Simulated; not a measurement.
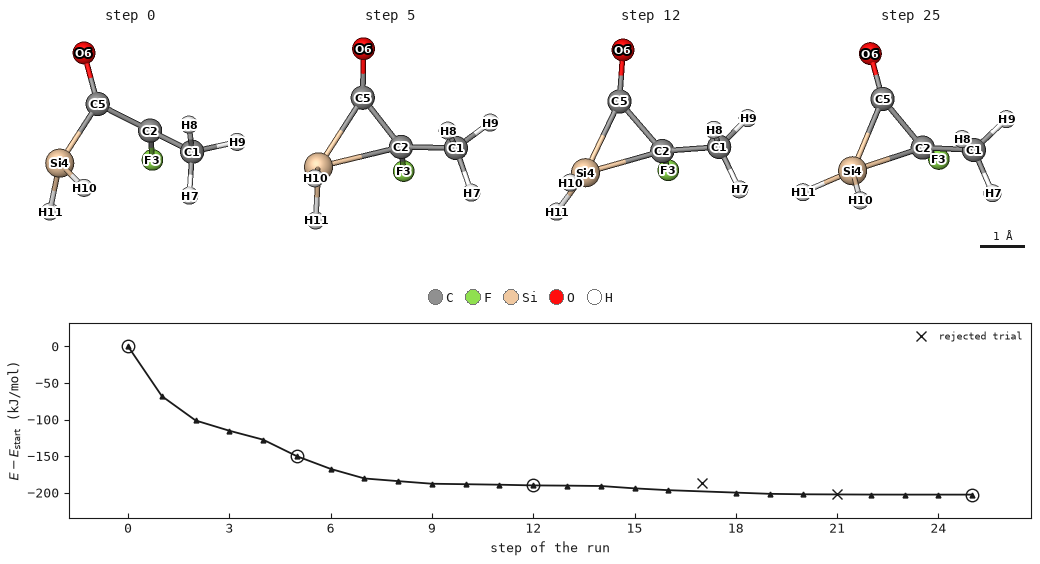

Frames of a relaxation of C₃H₅FOSi, marked on the history of the run. Style: ball-and-stick. Shown at a tilt.

The run was meant to prepare an end point of a later path (inversion) calculation, from a guessed geometry; whether the relaxed structure still is that end point isn't judged here.

Method: RKS PBE0/6-31G*.

Input file:
```yaml
crystal:
  periodic: [false, false, false]
  atoms:
    - { symbol: C, position_ang: [-1.334, -0.2926, -0.1123] }
    - { symbol: C, position_ang: [-0.3099, 0.5408, 0.5758] }
    - { symbol: F, position_ang: [-0.1553, 0.2359, 1.9239] }
    - { symbol: Si, position_ang: [1.7436, -0.3027, -0.4024] }
    - { symbol: C, position_ang: [0.7851, 1.1103, -0.122] }
    - { symbol: O, position_ang: [0.9805, 2.2939, -0.4086] }
    - { symbol: H, position_ang: [-1.1805, -1.3228, -0.041] }
    - { symbol: H, position_ang: [-1.4297, 0.0474, -1.1864] }
    - { symbol: H, position_ang: [-2.3401, -0.0179, 0.3958] }
    - { symbol: H, position_ang: [1.107, -1.2616, -1.3776] }
    - { symbol: H, position_ang: [2.1987, -1.0877, 0.7753] }
basis:
  gaussian: { orbitals: "6-31G*" }
hamiltonian:
  xc: pbe0
relax:
  f_tol: 0.015
  max_steps: 40
```

Command:
```bash
dft run input.yaml --threads 2 --pin off --max-ram 3072MiB --backend cpu --events-out ev --progress --plain --runs-dir out
```

Describe the path.

Answer. The energy falls by 202.5 kJ/mol in 23 accepted moves (25 points after the start). Largest force component: 6.6 eV/Å at the start, 0.01 eV/Å at the end. The line search rejected the trial steps at points 17, 21 of the run, counted from 0. H11 moves most after the best rigid fit: 0.79 Å. Largest moves by element: H 0.79 Å, O 0.46 Å, C 0.44 Å, Si 0.35 Å, F 0.15 Å. Some distances before and after: C2–Si4 2.426 → 1.942 Å, C1–Si4 3.091 → 2.862 Å, Si4–C5 1.730 → 1.921 Å, C2–C5 1.418 → 1.491 Å. Bond angles that change, for instance: C2–C5–Si4 100.3° → 68.0°, C5–Si4–H10 113.0° → 130.9°, Si4–C5–O6 131.2° → 144.9°. From step 0 to 5: H10 moves most (0.72 Å), energy −150.1 kJ/mol. From step 5 to 12: H11 moves most (0.50 Å), energy −39.9 kJ/mol. From step 12 to 25: H10 moves most (0.78 Å), energy −12.6 kJ/mol.

The PBE0/6-31G* relaxation behind this (11 atoms in its input) took 74 s on 2 threads of Intel Xeon Platinum 8488C (Sapphire Rapids), with a peak memory of 0.25 GiB. The host was shared, and the program was a development build.
